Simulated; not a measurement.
**Geometry relaxation, with input and output: CH6BO2**

System: CH6BO2, multiplicity 2.
Method: UKS r2SCAN/def2-SVP.

The input holds or restrains some coordinates. It belongs to a series of runs on one base structure; here: pulled along the bonds that form and break, towards end B. Figures and captions count atoms from 1; the log counts them from 0 in places.

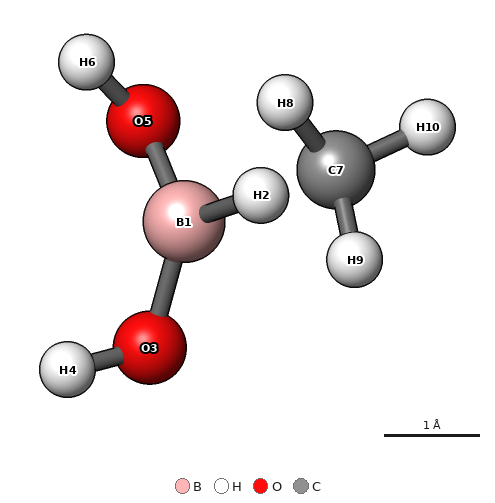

The input geometry (ball-and-stick view, seen at a tilt; atoms are numbered from 1 in the order of the input). Bond lengths as drawn: B–H 1.44 Å, B–O 1.41 Å, C–H 1.11 Å and H–O 1.01 Å.

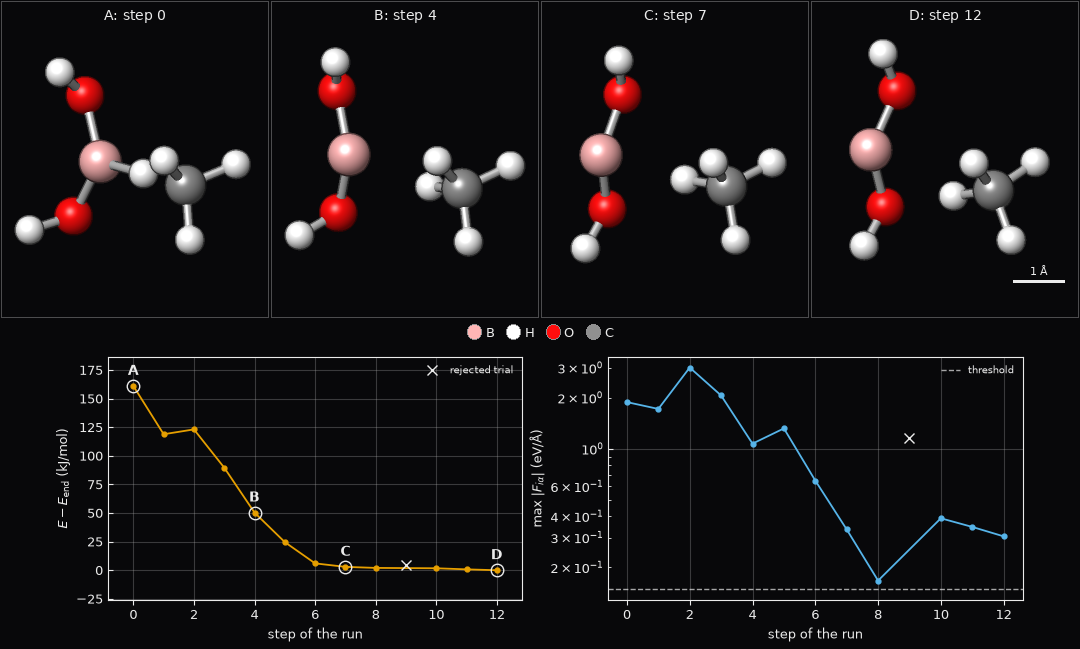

Frames of the restrained relaxation (ball-and-stick view, seen at a tilt) above the curves, on which the letters mark them (the first geometry is step 0 here and step 1 in the log).

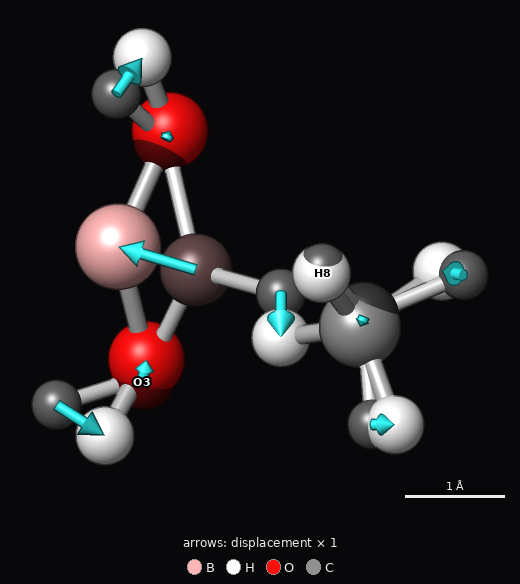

Start (faint) and end (solid) with the displacements as teal arrows, at true length (ball-and-stick view, seen at a tilt). The two geometries are laid on each other by the best rigid fit. The atom that moves furthest after the best rigid fit is B1 (0.82 Å). Largest moves by element: B 0.82 Å, H 0.58 Å, O 0.19 Å, C 0.11 Å. Distances before and after: B1–H2 1.440 → 2.395 Å, H2–C7 1.410 → 1.105 Å, B1–O3 1.410 → 1.354 Å, O3–H4 1.010 → 0.963 Å. Among the angles that change: B1–O3–H4 109.5° → 112.6°, B1–O5–H6 109.5° → 112.4°. Over 12 geometry steps the energy falls by 161.1 kJ/mol. Largest force component: 1.9 eV/Å at the start, 0.3 eV/Å at the end. The line search rejected the trial step at point 9 (counted from 0) and went back. (Atoms are counted from 1 in the order of the input.)

These pictures come from the run below.

## Input file
```yaml
crystal:
  periodic: [false, false, false]
  atoms:
    - { symbol: B, position_ang: [0.0, 0.0, 0.0] }
    - { symbol: H, position_ang: [0.0, 0.0, 1.44] }
    - { symbol: O, position_ang: [1.2211, 0.0, -0.705] }
    - { symbol: H, position_ang: [1.5209, -0.9519, -0.8599] }
    - { symbol: O, position_ang: [-1.2211, 0.0, -0.705] }
    - { symbol: H, position_ang: [-1.7308, -0.8467, -0.4965] }
    - { symbol: C, position_ang: [0.0, 0.0, 2.85] }
    - { symbol: H, position_ang: [-0.5653, -0.8805, 3.2205] }
    - { symbol: H, position_ang: [1.0452, -0.0494, 3.2205] }
    - { symbol: H, position_ang: [-0.4798, 0.9298, 3.2205] }
magnetization:
  spin_polarized: true
  initial_magnetization: 1
basis:
  gaussian: { orbitals: def2-SVP }
hamiltonian:
  xc: r2scan
relax:
  f_tol: 0.15
  max_steps: 25
  restrain:
    - { distance: [1, 6], at: 1.11, k: 30.0 }
    - { distance: [0, 1], at: 2.39, k: 30.0 }
```

Run as:
```bash
dft run input.yaml --threads 4 --pin off --max-ram 5120MiB --backend cpu --events-out ev --progress --plain --runs-dir out
```

## Log
```
The last accepted step is kept in [file] (removed where the run ends without a failure and the disk answers)
Engine: dft, aarch64-unknown-linux-gnu
Functional definition: r2SCAN
  parameter k0 = 0.174
  parameter k1 = 0.065
  parameter a1 = 4.9479
  exchange = r2scan_x(k0 = k0, k1 = k1, a1 = a1)
  correlation = r2scan_c
946 factors; their error is unknown
mean field evaluation 1: about -5886.4286 eV, gradient 5.1e1 eV
mean field evaluation 2: about -5867.8234 eV, gradient 8.2e1 eV
mean field evaluation 4: about -5896.5424 eV, gradient 3.8e0 eV
mean field evaluation 8: about -5896.6257 eV, gradient 2.9e-1 eV
mean field evaluation 16: about -5896.5974 eV, gradient 1.1e-3 eV
mean field -5896.59738890 eV, -216.6959571849 hartree, gradient 3.1e-5 eV, S^2 0.758958; 0 other end points of the search recorded, 0 dependent functions left out
the calculation of the forces begins
reference -5896.59740023 eV, -216.6959576012 hartree; 17, 16 occupied and 69, 70 virtual orbitals, 946 factors
relax step   1: F+E_penalty+E_count = -5896.59738890 eV  Δ(F+E_penalty+E_count) = +0.000e0 eV  max|allowed force component| = 1.884e0 eV/Å  E_restraint = 14.88750000 eV  max|allowed force component, restraints' pulls added| = 3.814e1 eV/Å  Δτ_max = 0.0000 Å  (35 SCF iters, accepted)
  distance H 1 - C 6 = 1.4100 Å
  distance B 0 - H 1 = 1.4400 Å
these checks for a lower state are left out or cut short: starts, cluster_reference, orbital_swaps, neighbouring_geometries, increment
946 factors; their error is unknown
mean field -5897.03470037 eV, -216.7120280848 hartree, gradient 2.2e-5 eV, S^2 0.756188; 0 other end points of the search recorded, 0 dependent functions left out
[... from here on the field's lines of each further geometry are left out, up to the last ...]
relax step   2: F+E_penalty+E_count = -5897.03470037 eV  Δ(F+E_penalty+E_count) = -4.373e-1 eV  max|allowed force component| = 1.717e0 eV/Å  E_restraint = 5.78824694 eV  max|allowed force component, restraints' pulls added| = 2.331e1 eV/Å  Δτ_max = 0.1949 Å  (43 SCF iters, accepted)
relax step   3: F+E_penalty+E_count = -5896.99086646 eV  Δ(F+E_penalty+E_count) = +4.383e-2 eV  max|allowed force component| = 3.011e0 eV/Å  E_restraint = 1.16057464 eV  max|allowed force component, restraints' pulls added| = 5.631e0 eV/Å  Δτ_max = 0.1949 Å  (41 SCF iters, accepted)
relax step   4: F+E_penalty+E_count = -5897.33759876 eV  Δ(F+E_penalty+E_count) = -3.467e-1 eV  max|allowed force component| = 2.061e0 eV/Å  E_restraint = 0.05133112 eV  max|allowed force component, restraints' pulls added| = 1.322e0 eV/Å  Δτ_max = 0.1949 Å  (35 SCF iters, accepted)
relax step   5: F+E_penalty+E_count = -5897.74489173 eV  Δ(F+E_penalty+E_count) = -4.073e-1 eV  max|allowed force component| = 1.072e0 eV/Å  E_restraint = 0.00090385 eV  max|allowed force component, restraints' pulls added| = 1.072e0 eV/Å  Δτ_max = 0.2000 Å  (37 SCF iters, accepted)
relax step   6: F+E_penalty+E_count = -5898.01224798 eV  Δ(F+E_penalty+E_count) = -2.674e-1 eV  max|allowed force component| = 1.318e0 eV/Å  E_restraint = 0.00180116 eV  max|allowed force component, restraints' pulls added| = 1.318e0 eV/Å  Δτ_max = 0.2000 Å  (36 SCF iters, accepted)
relax step   7: F+E_penalty+E_count = -5898.20496465 eV  Δ(F+E_penalty+E_count) = -1.927e-1 eV  max|allowed force component| = 6.497e-1 eV/Å  E_restraint = 0.00160636 eV  max|allowed force component, restraints' pulls added| = 6.497e-1 eV/Å  Δτ_max = 0.2000 Å  (36 SCF iters, accepted)
relax step   8: F+E_penalty+E_count = -5898.23653512 eV  Δ(F+E_penalty+E_count) = -3.157e-2 eV  max|allowed force component| = 3.350e-1 eV/Å  E_restraint = 0.00044511 eV  max|allowed force component, restraints' pulls added| = 3.350e-1 eV/Å  Δτ_max = 0.1241 Å  (37 SCF iters, accepted)
relax step   9: F+E_penalty+E_count = -5898.24598934 eV  Δ(F+E_penalty+E_count) = -9.454e-3 eV  max|allowed force component| = 1.673e-1 eV/Å  E_restraint = 0.00055984 eV  max|allowed force component, restraints' pulls added| = 1.342e-1 eV/Å  Δτ_max = 0.0972 Å  (32 SCF iters, accepted)
relax step  10: F+E_penalty+E_count = -5898.22134068 eV  Δ(F+E_penalty+E_count) = +2.465e-2 eV  max|allowed force component| = 1.162e0 eV/Å  E_restraint = 0.00851655 eV  max|allowed force component, restraints' pulls added| = 1.162e0 eV/Å  Δτ_max = 0.1951 Å  (38 SCF iters, rejected (line search))
relax step  11: F+E_penalty+E_count = -5898.24927376 eV  Δ(F+E_penalty+E_count) = -3.284e-3 eV  max|allowed force component| = 3.897e-1 eV/Å  E_restraint = 0.00042087 eV  max|allowed force component, restraints' pulls added| = 3.897e-1 eV/Å  Δτ_max = 0.0938 Å  (34 SCF iters, accepted)
relax step  12: F+E_penalty+E_count = -5898.25911033 eV  Δ(F+E_penalty+E_count) = -9.837e-3 eV  max|allowed force component| = 3.466e-1 eV/Å  E_restraint = 0.00086911 eV  max|allowed force component, restraints' pulls added| = 2.242e-1 eV/Å  Δτ_max = 0.0953 Å  (32 SCF iters, accepted)
the calculation of the forces begins
reference -5898.26709266 eV, -216.7573176661 hartree; 17, 16 occupied and 69, 70 virtual orbitals, 946 factors
relax step  13: F+E_penalty+E_count = -5898.26708105 eV  Δ(F+E_penalty+E_count) = -7.971e-3 eV  max|allowed force component| = 3.049e-1 eV/Å  E_restraint = 0.00073769 eV  max|allowed force component, restraints' pulls added| = 6.487e-2 eV/Å  Δτ_max = 0.1261 Å  (32 SCF iters, accepted)
  distance H 1 - C 6 = 1.1051 Å
  distance B 0 - H 1 = 2.3951 Å
946 factors; their error is unknown
mean field evaluation 128: about -5898.2671 eV, gradient 1.3e-4 eV
mean field -5898.26708105 eV, -216.7573172395 hartree, gradient 1.4e-5 eV, S^2 0.753071; 1 other end points of the search recorded, 0 dependent functions left out
the calculation of the forces begins
reference -5898.26709266 eV, -216.7573176661 hartree; 17, 16 occupied and 69, 70 virtual orbitals, 946 factors
Total energy: -5898.26709266 eV, -216.7573176661 hartree
Atom 0 at    -0.157451    -0.626826    -0.510877 Å, force    -0.029605    -0.028586    -0.118712 eV/Å
Atom 1 at     0.390841    -0.215849     1.784075 Å, force     0.015248     0.062939     0.304927 eV/Å
Atom 2 at     1.038653    -0.013469    -0.673154 Å, force    -0.017222     0.013806    -0.011651 eV/Å
Atom 3 at     1.782079    -0.597294    -0.487460 Å, force     0.006575    -0.010353     0.007528 eV/Å
Atom 4 at    -1.302917     0.061315    -0.720398 Å, force     0.020513    -0.002858    -0.002199 eV/Å
Atom 5 at    -2.087273    -0.480118    -0.580058 Å, force    -0.016062     0.003219     0.002974 eV/Å
Atom 6 at     0.104033    -0.029273     2.834924 Å, force    -0.003066    -0.040513    -0.203265 eV/Å
Atom 7 at    -0.522158    -0.856149     3.195597 Å, force    -0.001227    -0.003647     0.001937 eV/Å
Atom 8 at     1.004947     0.047922     3.456627 Å, force     0.027743     0.002353     0.010234 eV/Å
Atom 9 at    -0.460554     0.911041     2.885825 Å, force    -0.002896     0.003641     0.008228 eV/Å
Dipole moment:    -0.019439    -0.319823     0.093543 e Å
```

## Trajectory as extended XYZ (Å, eV, eV/Å), 11 of the 13 frames kept, from step=1 to step=13
```
10
Properties=species:S:1:pos:R:3:forces:R:3 step=1 energy=-5896.59739
B     0.0000    0.0000    0.0000    0.0040  -0.3564  -1.8634
H     0.0000    0.0000    1.4400    0.0024  -0.0033   0.6423
O     1.2211    0.0000   -0.7050   -0.6856  -1.5642   0.6062
H     1.5209   -0.9519   -0.8599   -0.5105   1.8728   0.2240
O    -1.2211    0.0000   -0.7050    0.5252  -1.8342   0.8329
H    -1.7308   -0.8467   -0.4965    0.6703   1.8839  -0.0882
C     0.0000    0.0000    2.8500    0.0208   0.0168   0.7883
H    -0.5653   -0.8805    3.2205    0.1017   0.1738  -0.3642
H     1.0452   -0.0494    3.2205   -0.2232   0.0121  -0.3927
H    -0.4798    0.9298    3.2205    0.0950  -0.2013  -0.3851
10
Properties=species:S:1:pos:R:3:forces:R:3 step=2 energy=-5897.03470
B    -0.0009   -0.0043   -0.1434   -0.0697  -0.3753   0.1939
H     0.0000   -0.0001    1.6349    0.0038  -0.0013   1.7174
O     1.2336   -0.0063   -0.7250   -0.1047  -0.7248  -0.4199
H     1.5206   -0.9428   -0.8605   -0.1228   0.9785   0.0036
O    -1.2342   -0.0097   -0.7292   -0.0285  -1.1191  -0.5077
H    -1.7288   -0.8355   -0.4938    0.3261   1.2331   0.0343
C     0.0001    0.0001    2.8528    0.0074   0.0164  -0.6726
H    -0.5648   -0.8795    3.2166    0.1018   0.1655  -0.1068
H     1.0440   -0.0493    3.2163   -0.2043   0.0108  -0.1242
H    -0.4793    0.9287    3.2164    0.0910  -0.1838  -0.1179
10
Properties=species:S:1:pos:R:3:forces:R:3 step=3 energy=-5896.99087
B    -0.0037   -0.0126   -0.2921   -0.1429  -0.5172   2.4099
H     0.0004    0.0017    1.8298    0.0019  -0.0060  -2.6356
O     1.2432   -0.0104   -0.7556    0.7045   0.0831  -1.3870
H     1.5252   -0.9354   -0.8647    0.2080   0.1849  -0.1198
O    -1.2461   -0.0210   -0.7673   -0.7958  -0.3833  -1.7756
H    -1.7289   -0.8214   -0.4913    0.0234   0.6179   0.2066
C     0.0001    0.0004    2.8654    0.0027   0.0101   3.0105
H    -0.5631   -0.8769    3.2204    0.0516   0.0826   0.0933
H     1.0409   -0.0491    3.2201   -0.0951   0.0070   0.0936
H    -0.4779    0.9260    3.2204    0.0416  -0.0792   0.1041
10
Properties=species:S:1:pos:R:3:forces:R:3 step=5 energy=-5897.74489
B    -0.0692   -0.2187   -0.4280    0.0184  -0.8026   0.5494
H     0.1790    0.0539    1.9399   -0.1350  -0.1037   0.3862
O     1.1881    0.0127   -0.8897   -0.0804  -0.3161  -0.6307
H     1.6518   -0.8474   -0.9732   -0.1349   0.7037   0.2034
O    -1.2458   -0.1563   -1.0931   -0.7069  -0.6662   0.3728
H    -1.9206   -0.6737   -0.5680    0.9062   1.0725  -0.7154
C     0.0325    0.0157    3.0439    0.2924   0.0591  -0.4825
H    -0.5798   -0.8628    3.2883    0.0272   0.0180   0.0609
H     1.0278   -0.0590    3.5101   -0.1699   0.0055   0.1074
H    -0.4736    0.9369    3.3548   -0.0172   0.0298   0.1484
10
Properties=species:S:1:pos:R:3:forces:R:3 step=6 energy=-5898.01225
B    -0.0417   -0.4156   -0.4496   -0.0044  -0.0507  -0.8058
H     0.0805   -0.0749    1.9233    0.0333   0.0015   0.2226
O     1.1515    0.0116   -0.9752    0.1728  -1.3184  -0.0156
H     1.7886   -0.7526   -0.9580   -0.6605   1.2359   0.2273
O    -1.2349   -0.1262   -1.0541    0.1332  -0.2229   0.8164
H    -1.9606   -0.5248   -0.5334    0.3566   0.3427  -0.3669
C     0.0179    0.0046    3.0252    0.0749  -0.1507   0.3365
H    -0.5591   -0.8544    3.4213    0.1580   0.2224  -0.1317
H     1.0327   -0.0062    3.4715   -0.2744  -0.0188  -0.2102
H    -0.4848    0.9399    3.3141    0.0105  -0.0409  -0.0725
10
Properties=species:S:1:pos:R:3:forces:R:3 step=7 energy=-5898.20496
B    -0.0422   -0.5417   -0.4908   -0.0735  -0.1775  -0.2512
H     0.0593   -0.1835    1.8802   -0.0015   0.0391   0.2443
O     1.1093   -0.0397   -0.9863    0.6497  -0.4564  -0.0168
H     1.8655   -0.6342   -0.8164   -0.4421   0.5084   0.0231
O    -1.2231   -0.0413   -0.9161   -0.3812  -0.0595   0.2911
H    -1.9789   -0.4572   -0.4717    0.2439   0.1640  -0.1565
C     0.0118   -0.0149    2.9737   -0.0090   0.0048  -0.0459
H    -0.5449   -0.8381    3.4424    0.0075  -0.0010  -0.0181
H     1.0306    0.0153    3.3850   -0.0216   0.0046  -0.0295
H    -0.4971    0.9365    3.1850    0.0279  -0.0265  -0.0404
10
Properties=species:S:1:pos:R:3:forces:R:3 step=8 energy=-5898.23654
B    -0.0493   -0.5973   -0.5229    0.0549  -0.1149  -0.1364
H     0.0544   -0.2621    1.8435    0.0025   0.0536   0.1879
O     1.1101   -0.0195   -0.9063    0.3350  -0.1837  -0.0354
H     1.8788   -0.5900   -0.7558   -0.2216   0.2004   0.0216
O    -1.2210    0.0102   -0.8031   -0.3279  -0.0187   0.1731
H    -1.9792   -0.4569   -0.4243    0.1541   0.0941  -0.1198
C     0.0095   -0.0275    2.9224   -0.0271  -0.0013  -0.1034
H    -0.5578   -0.8129    3.4382   -0.0106  -0.0082   0.0153
H     1.0290    0.0138    3.3263    0.0231   0.0070   0.0115
H    -0.4844    0.9436    3.0671    0.0176  -0.0283  -0.0145
10
Properties=species:S:1:pos:R:3:forces:R:3 step=9 energy=-5898.24599
B    -0.0811   -0.6023   -0.5227   -0.0236  -0.1064  -0.1249
H     0.1448   -0.2682    1.8335    0.0408   0.0457   0.1673
O     1.0897   -0.0177   -0.8605    0.1276  -0.0599   0.0099
H     1.8490   -0.5801   -0.6638   -0.0484   0.0759   0.0109
O    -1.2466    0.0238   -0.7918   -0.0240   0.1342  -0.0112
H    -2.0178   -0.4650   -0.4905   -0.0608  -0.0680   0.0231
C     0.0395   -0.0303    2.9063   -0.0553  -0.0196  -0.1295
H    -0.5503   -0.8174    3.3928   -0.0211  -0.0158   0.0216
H     1.0323    0.0221    3.3675    0.0676   0.0087   0.0302
H    -0.4693    0.9365    3.0143   -0.0027   0.0053   0.0026
10
Properties=species:S:1:pos:R:3:forces:R:3 step=11 energy=-5898.24927
B    -0.0913   -0.6368   -0.5456   -0.1833   0.3521  -0.1942
H     0.1762   -0.2655    1.8000    0.0464   0.0670   0.2420
O     1.0841   -0.0040   -0.7787    0.0195  -0.1928   0.0632
H     1.8416   -0.5828   -0.6317   -0.0005   0.0477  -0.0122
O    -1.2486    0.0588   -0.7048   -0.0621  -0.3897   0.1283
H    -2.0257   -0.4803   -0.4939    0.1868   0.1630  -0.0793
C     0.0457   -0.0304    2.8715   -0.0275  -0.0325  -0.1597
H    -0.5528   -0.8192    3.3463   -0.0042   0.0058   0.0063
H     1.0295    0.0257    3.3552    0.0118   0.0055   0.0082
H    -0.4686    0.9359    2.9668    0.0132  -0.0263  -0.0026
10
Properties=species:S:1:pos:R:3:forces:R:3 step=12 energy=-5898.25911
B    -0.1177   -0.6251   -0.5398    0.0174  -0.0470  -0.0997
H     0.2703   -0.2508    1.7960   -0.0001   0.0780   0.3466
O     1.0675   -0.0064   -0.7465   -0.0227   0.0163   0.0182
H     1.8147   -0.5900   -0.5821    0.0762  -0.0279   0.0089
O    -1.2700    0.0582   -0.7072   -0.2242  -0.0540   0.0075
H    -2.0497   -0.4864   -0.5366    0.1069   0.0915  -0.0273
C     0.0677   -0.0303    2.8625    0.0757  -0.0757  -0.1890
H    -0.5503   -0.8302    3.2952    0.0374   0.0223  -0.0303
H     1.0221    0.0351    3.4064   -0.0731  -0.0063  -0.0225
H    -0.4644    0.9273    2.9372    0.0064   0.0028  -0.0124
10
Properties=species:S:1:pos:R:3:forces:R:3 step=13 energy=-5898.26708
B    -0.1575   -0.6268   -0.5109   -0.0296  -0.0286  -0.1187
H     0.3908   -0.2158    1.7841    0.0152   0.0629   0.3049
O     1.0387   -0.0135   -0.6732   -0.0172   0.0138  -0.0117
H     1.7821   -0.5973   -0.4875    0.0066  -0.0104   0.0075
O    -1.3029    0.0613   -0.7204    0.0205  -0.0029  -0.0022
H    -2.0873   -0.4801   -0.5801   -0.0161   0.0032   0.0030
C     0.1040   -0.0293    2.8349   -0.0031  -0.0405  -0.2033
H    -0.5222   -0.8561    3.1956   -0.0012  -0.0036   0.0019
H     1.0049    0.0479    3.4566    0.0277   0.0024   0.0102
H    -0.4606    0.9110    2.8858   -0.0029   0.0036   0.0082
```

## Key numbers

| quantity | value |
| --- | --- |
| outcome | converged under the restraints of the input |
| total energy | −5898.2671 eV |
| mean-field energy | −5898.2671 eV |
| ⟨S²⟩ | 0.753 |
| largest force (length of the vector) at the end, held atoms and coordinates included | 0.312 eV/Å |
| hardware | 4 threads of Arm Neoverse V1, 24 GiB of memory available, shared host |
| wall time | 24 s (CPU time 91 s) |
| peak memory | 0.19 GiB |
